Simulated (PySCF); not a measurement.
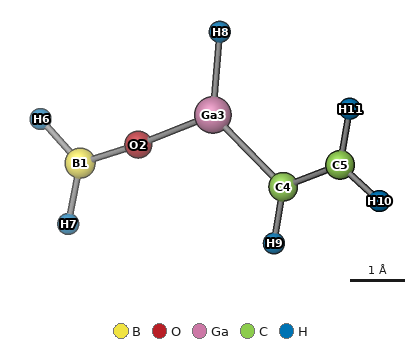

**Figure 1.** The starting structure (ball-and-stick view, seen at a tilt; atoms are numbered from 1 in the order of the input). Sticks mark near contacts.

**Saddle-point search, with input and output: C₂H₆BGaO**

System: C₂H₆BGaO.
Method: PBE0-D3(BJ)/def2-SVP saddle search from the GFN2-xTB point and Hessian, gas phase (PySCF 2.14.0).

The run did not end well.

Input
```
{"job": {"xc": "PBE0", "basis": "def2-SVP", "kind": "refine"}, "charge": 0, "multiplicity": 1}
B      2.838042     0.959738     0.283922
O      1.582837     0.536357     0.439451
Ga    -0.044018    -0.011959     0.749705
C     -1.260205    -0.428821    -0.804733
C     -2.497817    -0.845979    -0.582196
H      3.510726     1.189989     1.226008
H      3.274865     1.103695    -0.803546
H     -0.448489    -0.142650     2.264566
H     -0.889209    -0.307452    -1.821596
H     -3.191952    -1.083522    -1.377501
H     -2.874781    -0.969395     0.425921
```

The first line tells a small driver script what to run in PySCF; the rest is the geometry in Å.

Run on 1 CPU thread, shared host.

Command:
```bash
OMP_NUM_THREADS=1 python <driver script> task.json out
```

The program's output
```
step      E/eV     max force
  0    -57250.43976   1.8786
  1    -57250.56923   0.5687
  2    -57250.59701   0.5138
  3    -57250.61713   0.2951
  4    -57250.63738   0.5929
  5    -57250.62797   0.2101
  6    -57250.64058   0.1615
  7    -57250.64135   0.1315
  8    -57250.64582   0.2108
  9    -57250.64621   0.3144
 10    -57250.64738   0.4859
 11    -57250.65061   0.2800
 12    -57250.65011   0.3773
 13    -57250.65324   0.3452
 14    -57250.64178   0.5904
 15    -57250.66183   0.2813
 16    -57250.67051   0.3484
 17    -57250.67547   0.5286
 18    -57250.68282   0.3259
 19    -57250.68520   0.7748
 20    -57250.68265   0.2517
 21    -57250.68108   0.2919
 22    -57250.68147   0.2949
 23    -57250.68659   0.2245
 24    -57250.67780   0.3748
```

Trajectory as extended XYZ (Å, eV, eV/Å), 9 of the 25 frames kept, from step=0 to step=24
```
11
Properties=species:S:1:pos:R:3:forces:R:3 step=0 energy=-57250.43976
B     2.8380    0.9597    0.2839   -0.6790  -0.2290   0.0680
O     1.5828    0.5364    0.4395    0.8300   0.2780  -0.2850
Ga   -0.0440   -0.0120    0.7497   -1.7500  -0.5920  -0.3410
C    -1.2602   -0.4288   -0.8047    1.5030   0.5100   0.8580
C    -2.4978   -0.8460   -0.5822   -0.2400  -0.0800   0.1790
H     3.5107    1.1900    1.2260    0.5350   0.1840   0.8020
H     3.2749    1.1037   -0.8035    0.3560   0.1180  -0.8970
H    -0.4485   -0.1427    2.2646    0.0030   0.0010  -0.1300
H    -0.8892   -0.3075   -1.8216    0.0220   0.0070  -0.2740
H    -3.1920   -1.0835   -1.3775   -0.3380  -0.1150  -0.4210
H    -2.8748   -0.9694    0.4259   -0.2430  -0.0800   0.4400
11
Properties=species:S:1:pos:R:3:forces:R:3 step=3 energy=-57250.61713
B     2.8364    0.9558    0.2756   -0.2100  -0.0580   0.0030
O     1.5654    0.5313    0.1729    0.2740   0.0790  -0.0760
Ga   -0.0670   -0.0153    0.7160    0.0020  -0.0020  -0.1070
C    -1.2633   -0.4079   -0.7702    0.1250   0.0450   0.1980
C    -2.5068   -0.8530   -0.5444   -0.0220   0.0030  -0.0030
H     3.3592    1.2121    1.3607   -0.1650  -0.0630  -0.1630
H     3.4829    1.0899   -0.7617   -0.0700  -0.0170   0.2100
H    -0.3808   -0.1448    2.2442    0.0700   0.0220  -0.0460
H    -0.9256   -0.2746   -1.8044    0.0110   0.0030  -0.0100
H    -3.2032   -1.0893   -1.3579   -0.0120  -0.0060  -0.0130
H    -2.8972   -1.0042    0.4693   -0.0040  -0.0050   0.0070
11
Properties=species:S:1:pos:R:3:forces:R:3 step=6 energy=-57250.64058
B     2.8098    0.9577    0.2633   -0.1470  -0.0550  -0.0380
O     1.5574    0.5077    0.1013    0.1150   0.0540  -0.0360
Ga   -0.0506   -0.0337    0.7264    0.0440  -0.0100  -0.0570
C    -1.2437   -0.4414   -0.7473    0.0200   0.0190   0.0790
C    -2.5084   -0.8353   -0.5435   -0.0030   0.0030   0.0040
H     3.3056    1.1504    1.3651   -0.1000  -0.0330  -0.0010
H     3.4657    1.1784   -0.7448    0.0090  -0.0010   0.0920
H    -0.3369   -0.1332    2.2615    0.0880   0.0380  -0.0440
H    -0.8776   -0.3382   -1.7764   -0.0140  -0.0030   0.0080
H    -3.1948   -1.0588   -1.3695   -0.0040  -0.0100  -0.0020
H    -2.9263   -0.9537    0.4638   -0.0070  -0.0030  -0.0060
11
Properties=species:S:1:pos:R:3:forces:R:3 step=9 energy=-57250.64621
B     2.7798    0.9567    0.2415    0.2590   0.0650   0.0700
O     1.5150    0.5628    0.0883   -0.1110  -0.0220  -0.0690
Ga   -0.0505   -0.0329    0.7687    0.0010   0.0190   0.0360
C    -1.2215   -0.5055   -0.7000   -0.0150  -0.0120   0.0060
C    -2.5151   -0.8304   -0.5645    0.0120   0.0070   0.0100
H     3.3639    0.8899    1.3292   -0.1690  -0.0090  -0.2650
H     3.3584    1.3916   -0.7543   -0.0260  -0.0490   0.2680
H    -0.2769   -0.0337    2.3175    0.0470   0.0180  -0.0820
H    -0.7913   -0.4602   -1.7099   -0.0480  -0.0090   0.0220
H    -3.1527   -1.0513   -1.4311    0.0160  -0.0090   0.0500
H    -3.0092   -0.8870    0.4146    0.0330   0.0000  -0.0450
11
Properties=species:S:1:pos:R:3:forces:R:3 step=12 energy=-57250.65011
B     2.7699    0.9713    0.2396    0.3700   0.0720   0.0170
O     1.4890    0.6263    0.1253   -0.1160  -0.0280  -0.0370
Ga   -0.0570   -0.0387    0.7750   -0.0310   0.0230  -0.0110
C    -1.1934   -0.5741   -0.7007   -0.0090  -0.0320   0.0170
C    -2.5063   -0.8136   -0.5667    0.0450   0.0410   0.0480
H     3.4393    0.6824    1.2415   -0.2030   0.0630  -0.3060
H     3.2782    1.5836   -0.7048   -0.0430  -0.1160   0.3340
H    -0.3151    0.0019    2.3165    0.0320   0.0210  -0.0660
H    -0.7432   -0.6191   -1.7038   -0.0840   0.0090   0.0870
H    -3.1438   -1.0476   -1.4279   -0.0240  -0.0340   0.0090
H    -3.0177   -0.7724    0.4060    0.0620  -0.0170  -0.0910
11
Properties=species:S:1:pos:R:3:forces:R:3 step=15 energy=-57250.66183
B     2.7819    0.9853    0.2540    0.2720  -0.0100   0.0710
O     1.4944    0.6641    0.1659   -0.2230  -0.0800  -0.0620
Ga   -0.0622   -0.0396    0.7440    0.0860   0.0520   0.0140
C    -1.1834   -0.6218   -0.7207   -0.1840   0.0160   0.0300
C    -2.5040   -0.8057   -0.5597    0.1770  -0.0170  -0.0390
H     3.4867    0.5939    1.1850   -0.1380   0.0280  -0.1650
H     3.2599    1.6760   -0.6351    0.0310   0.0100   0.1290
H    -0.3556    0.0259    2.2741   -0.0080   0.0210  -0.0050
H    -0.7582   -0.7112   -1.7277   -0.0030  -0.0020  -0.0010
H    -3.1687   -1.0481   -1.3979    0.0030  -0.0240  -0.0020
H    -2.9910   -0.7189    0.4181   -0.0140   0.0060   0.0310
11
Properties=species:S:1:pos:R:3:forces:R:3 step=18 energy=-57250.68282
B     2.7786    0.9885    0.2557    0.0100  -0.1940   0.1130
O     1.4897    0.6799    0.0851    0.0400   0.0560   0.0260
Ga   -0.0493   -0.0187    0.7174    0.0270  -0.0070  -0.1000
C    -1.1832   -0.6350   -0.7254   -0.2730   0.0780   0.1600
C    -2.5034   -0.8098   -0.5441    0.2700  -0.0750  -0.1040
H     3.4424    0.4918    1.1640   -0.1110   0.0660  -0.1270
H     3.2948    1.7589   -0.5326    0.0370   0.0580   0.0350
H    -0.3493    0.0674    2.2438    0.0350   0.0390   0.0190
H    -0.7688   -0.7428   -1.7325    0.0200  -0.0350  -0.0790
H    -3.1747   -1.0803   -1.3684   -0.0190   0.0050   0.0060
H    -2.9768   -0.6999    0.4371   -0.0350   0.0100   0.0520
11
Properties=species:S:1:pos:R:3:forces:R:3 step=21 energy=-57250.68108
B     2.7895    0.9873    0.2608    0.0550  -0.2270   0.1750
O     1.5009    0.6733    0.1164   -0.0360   0.0320  -0.0170
Ga   -0.0542   -0.0158    0.7087   -0.0030   0.0220  -0.0050
C    -1.1879   -0.6228   -0.7367   -0.0060   0.0250   0.0290
C    -2.4995   -0.8162   -0.5422    0.0020  -0.0340  -0.0220
H     3.4723    0.5022    1.1593   -0.1080   0.0370  -0.1000
H     3.2901    1.7494   -0.5381    0.0710   0.1400  -0.0430
H    -0.3862    0.0713    2.2321    0.0490   0.0330  -0.0230
H    -0.7808   -0.7339   -1.7483    0.0050  -0.0060  -0.0220
H    -3.1815   -1.0885   -1.3573    0.0000  -0.0130   0.0040
H    -2.9627   -0.7064    0.4451   -0.0280  -0.0080   0.0240
11
Properties=species:S:1:pos:R:3:forces:R:3 step=24 energy=-57250.67780
B     2.7569    0.9953    0.2366   -0.0110  -0.2950   0.2310
O     1.4637    0.7050    0.0879   -0.1580  -0.0420   0.0420
Ga   -0.0464   -0.0420    0.7541    0.0980   0.1460   0.0060
C    -1.1774   -0.6496   -0.6921    0.0070  -0.0600  -0.1000
C    -2.5028   -0.8024   -0.5626    0.0000   0.0320   0.0570
H     3.4321    0.4715    1.1155   -0.0610   0.0270  -0.0540
H     3.2628    1.7715   -0.5355    0.1340   0.2250  -0.1340
H    -0.2992    0.0584    2.2955    0.0350  -0.0030  -0.0980
H    -0.7222   -0.7894   -1.6847   -0.0860   0.0330   0.0950
H    -3.1495   -1.0533   -1.4126    0.0080  -0.0410   0.0120
H    -3.0180   -0.6649    0.3981    0.0340  -0.0220  -0.0570
```

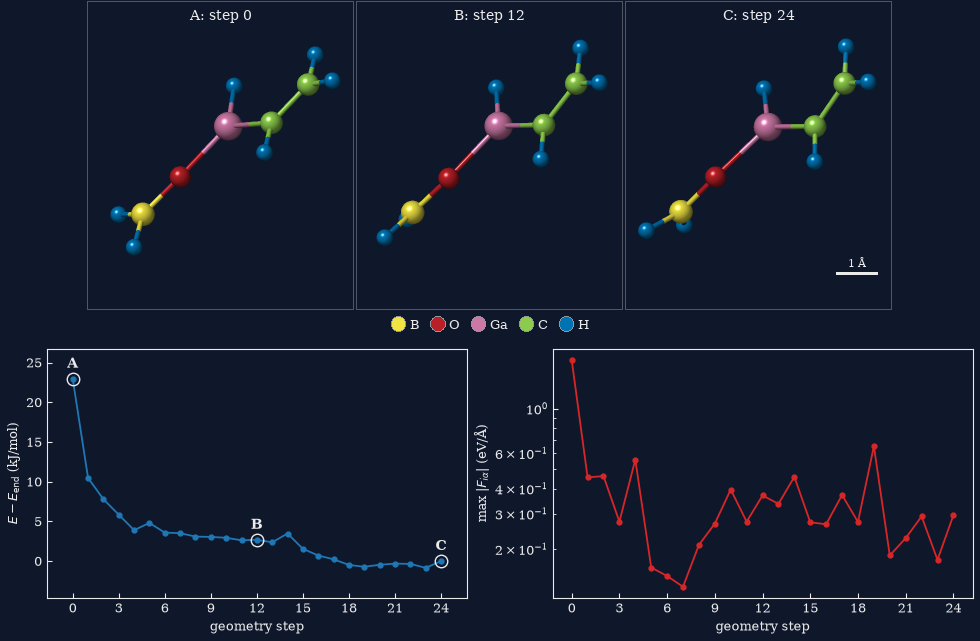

**Figure 2.** Frames of the saddle-point search (ball-and-stick view, seen at a tilt) above the curves, on which the letters mark them (steps are counted from 0).

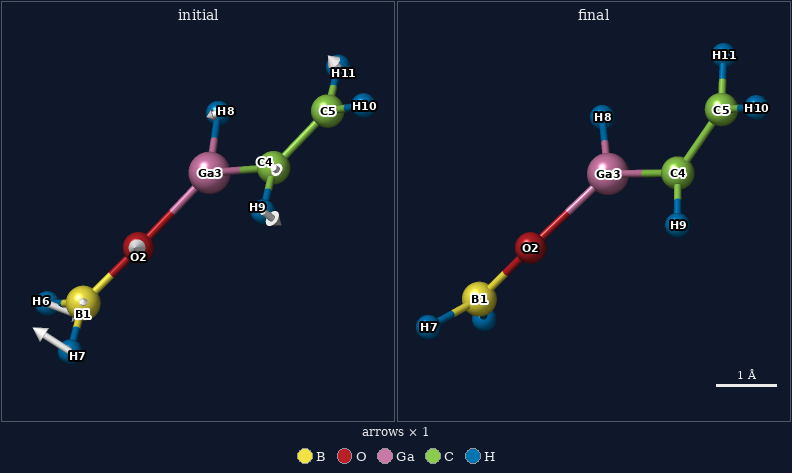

**Figure 3.** Before (left) and after (right) the saddle-point search, at one scale (ball-and-stick view, seen at a tilt). The white arrows give the displacements, at true length. The relaxation stopped without meeting its thresholds, so the last structure isn't shown to be converged. After 24 geometry steps the energy has fallen by 23.0 kJ/mol. The largest force component goes from 1.8 to 0.29 eV/Å. The largest move after the best rigid fit is that of H7, 0.76 Å. By element the largest moves are H 0.76 Å, O 0.40 Å, C 0.25 Å, B 0.11 Å, Ga 0.05 Å. Distances before and after: Ga3–C4 2.017 → 1.934 Å, O2–Ga3 1.745 → 1.812 Å, B1–H6 1.180 → 1.226 Å, B1–H7 1.181 → 1.206 Å. Among the angles that change: B1–O2–Ga3 176.5° → 149.0°, O2–Ga3–C4 119.4° → 110.0°, C4–Ga3–H8 124.7° → 131.5°. (Atoms are counted from 1 in the order of the input.)

What the run reported

- outcome: not converged
- total energy: −2103.923621 hartree
- wall time: 7.2 min
- peak memory: 0.6 GiB

What went wrong

The run did not converge. At least one of its steps failed, so the values that rest on that step are not results.

Hardware used: one thread of Intel Xeon at 2.5 GHz. The machine was shared with other jobs.
